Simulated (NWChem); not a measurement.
## Run report: SiHF, single-point calculation

The run: single-point calculation of SiHF. Method and program: SVWN5/3-21G, RKS (NWChem 7.3.0).

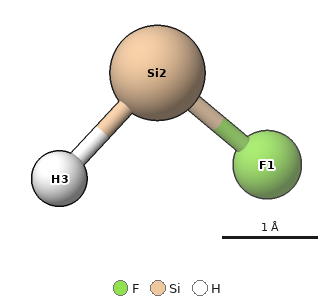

**Figure 1.** The input geometry (ball-and-stick view, seen at a tilt; atoms are numbered from 1 in the order of the input). Bond lengths as drawn: F–Si 1.61 Å and H–Si 1.54 Å.

**Key numbers**

| quantity | value |
| --- | --- |
| outcome | converged |
| total energy | −386.036572 hartree |
| hardware | 1 thread of AMD EPYC (Zen 5), 16 GiB of memory available, shared host |
| wall time | 0.82 s |
| peak memory | 0.11 GiB |

**Input**
```
start fhsi
title "FHSi SVWN5"
memory stack 880 mb heap 220 mb global 1100 mb
geometry units angstroms noautosym nocenter noautoz
  F      0.504280     2.396750    -2.219520
  Si     1.672140     1.873170    -3.199850
  H      1.117040     2.518160    -4.484040
end
basis "ao basis" spherical bse
  * library 3-21G
end
dft
  xc slater vwn_5
  grid fine
  convergence energy 1e-08
  iterations 100
  mulliken
  print low
end
task dft energy
```

Launch command:
```bash
nwchem fhsi.nw > fhsi.out
```

**What the program printed**
```
Northwest Computational Chemistry Package (NWChem) 7.3.0
             --------------------------------------------------------

           Job information
           ---------------

    nwchem branch   = 7.3.0
    use scalapack   = T
    input           = fhsi.nw
    prefix          = fhsi.
    data base       = ./fhsi.db
    status          = startup
    nproc           =        1

           Memory information
           ------------------

    heap     =     28835840 doubles =      220.0 Mbytes
    stack    =    115343357 doubles =      880.0 Mbytes
    global   =    144179200 doubles =     1100.0 Mbytes (distinct from heap & stack)
    total    =    288358397 doubles =     2200.0 Mbytes
    verify   = yes
    hardfail = no

           Directory information
           ---------------------

  0 permanent = .
  0 scratch   = .

                                NWChem Input Module
                                -------------------

                                    FHSi SVWN5
                                    ----------

 Scaling coordinates for geometry "geometry" by  1.889725989
 (inverse scale =  0.529177249)

                             Geometry "geometry" -> ""
                             -------------------------

 Output coordinates in angstroms (scale by  1.889725989 to convert to a.u.)

  No.       Tag          Charge          X              Y              Z
 ---- ---------------- ---------- -------------- -------------- --------------
    1 F                    9.0000     0.50428000     2.39675000    -2.21952000
    2 Si                  14.0000     1.67214000     1.87317000    -3.19985000
    3 H                    1.0000     1.11704000     2.51816000    -4.48404000

      Atomic Mass
      -----------

      F                 18.998400
      Si                27.976930
      H                  1.007825

 Effective nuclear repulsion energy (a.u.)      48.1946258359

            Nuclear Dipole moment (a.u.)
            ----------------------------
        X                 Y               Z
 ---------------- ---------------- ----------------
    54.9258685156    95.0783316840  -130.8779244212

            XYZ format geometry
            -------------------
     3
 geometry
 F                     0.50428000     2.39675000    -2.21952000
 Si                    1.67214000     1.87317000    -3.19985000
 H                     1.11704000     2.51816000    -4.48404000

 ==============================================================================
                                internuclear distances
 ------------------------------------------------------------------------------
       center one      |      center two      | atomic units |  angstroms
 ------------------------------------------------------------------------------
    2 Si               |   1 F                |     3.04655  |     1.61217
    3 H                |   2 Si               |     2.91122  |     1.54055
 ------------------------------------------------------------------------------
                         number of included internuclear distances:          2
 ==============================================================================

 ==============================================================================
                                 internuclear angles
 ------------------------------------------------------------------------------
        center 1       |       center 2       |       center 3       |  degrees
 ------------------------------------------------------------------------------
    1 F                |   2 Si               |   3 H                |    96.31
 ------------------------------------------------------------------------------
                            number of included internuclear angles:          1
 ==============================================================================

 Summary of "ao basis" -> "" (spherical)
 ------------------------------------------------------------------------------
       Tag                 Description            Shells   Functions and Types
 ---------------- ------------------------------  ------  ---------------------
 *                           3-21G                    on all atoms

                                 NWChem DFT Module
                                 -----------------

                                    FHSi SVWN5

                      Basis "ao basis" -> "ao basis" (spherical)
                      -----
  [basis functions not shown]

 Summary of "ao basis" -> "ao basis" (spherical)
 ------------------------------------------------------------------------------
       Tag                 Description            Shells   Functions and Types
 ---------------- ------------------------------  ------  ---------------------
 F                           3-21G                   5        9   3s2p
 Si                          3-21G                   7       13   4s3p
 H                           3-21G                   2        2   2s

  Caching 1-el integrals
   Time after variat. SCF:      0.0

     ---------------------------------------------
      Total Density - Mulliken Population Analysis
     ---------------------------------------------

    Atom       Charge   Shell Charges
 -----------   ------   -------------------------------------------------------
    1 F    9     9.67   1.98  0.46  2.63  1.51  3.09
    2 Si  14    13.05   2.00  1.98  5.85  0.80  0.83  1.02  0.57
    3 H    1     1.27   0.42  0.85
   Time prior to 1st pass:      0.0

           Memory utilization after 1st SCF pass:
           Heap Space remaining (MW):        0.00                  46
          Stack Space remaining (MW):      115.34           115343076

   convergence    iter        energy       DeltaE   RMS-Dens  Diis-err    time
 ---------------- ----- ----------------- --------- --------- ---------  ------
 d= 0,ls=0.0,diis     1   -385.9615738263 -4.34D+02  7.85D-02  6.98D-01     0.1
 d= 0,ls=0.0,diis     2   -385.1970955442  7.64D-01  5.94D-02  8.21D+00     0.1
 d= 0,ls=0.0,diis     3   -386.0338369602 -8.37D-01  1.27D-02  1.80D-02     0.1
 d= 0,ls=0.0,diis     4   -386.0351084817 -1.27D-03  6.69D-03  5.95D-03     0.2
 d= 0,ls=0.0,diis     5   -386.0365534333 -1.44D-03  8.81D-04  6.88D-05     0.2
  Resetting Diis
 d= 0,ls=0.0,diis     6   -386.0365690650 -1.56D-05  1.88D-04  1.88D-05     0.2
 d= 0,ls=0.0,diis     7   -386.0365719551 -2.89D-06  3.84D-05  2.21D-07     0.2
 d= 0,ls=0.0,diis     8   -386.0365718345  1.21D-07  2.58D-05  1.65D-06     0.3
 d= 0,ls=0.0,diis     9   -386.0365719807 -1.46D-07  2.68D-06  4.17D-09     0.3
 d= 0,ls=0.0,diis    10   -386.0365719812 -4.84D-10  6.90D-07  6.23D-10     0.3

         Total DFT energy =     -386.036571981183
      One electron energy =     -634.333168975550
           Coulomb energy =      229.939578374328
    Exchange-Corr. energy =      -29.837607215885
 Nuclear repulsion energy =       48.194625835924

 Numeric. integr. density =       23.999999982659

     Total iterative time =      0.3s

     ---------------------------------------------
      Total Density - Mulliken Population Analysis
     ---------------------------------------------

    Atom       Charge   Shell Charges
 -----------   ------   -------------------------------------------------------
    1 F    9     9.32   1.98  0.44  2.49  1.54  2.87
    2 Si  14    13.51   2.00  1.98  5.83  0.90  1.22  0.98  0.61
    3 H    1     1.17   0.41  0.76

     -------------------------------------------
      Total Density - Lowdin Population Analysis
     -------------------------------------------

    Atom       Charge   Shell Charges
 -----------   ------   -------------------------------------------------------
    1 F    9     9.20   1.98  0.61  2.48  1.24  2.89
    2 Si  14    13.68   2.00  1.97  5.76  0.86  1.26  0.93  0.91
    3 H    1     1.12   0.45  0.67

 Task  times  cpu:        0.3s     wall:        0.3s
 Total times  cpu:        0.3s     wall:        0.3s
```

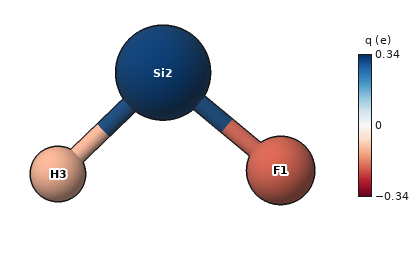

**Figure 2.** Löwdin charges, as the colour of each atom (ball-and-stick view, seen on its broad side; atoms are numbered from 1 in the order of the input). By element: F −0.20, Si +0.32 and H −0.12 e.
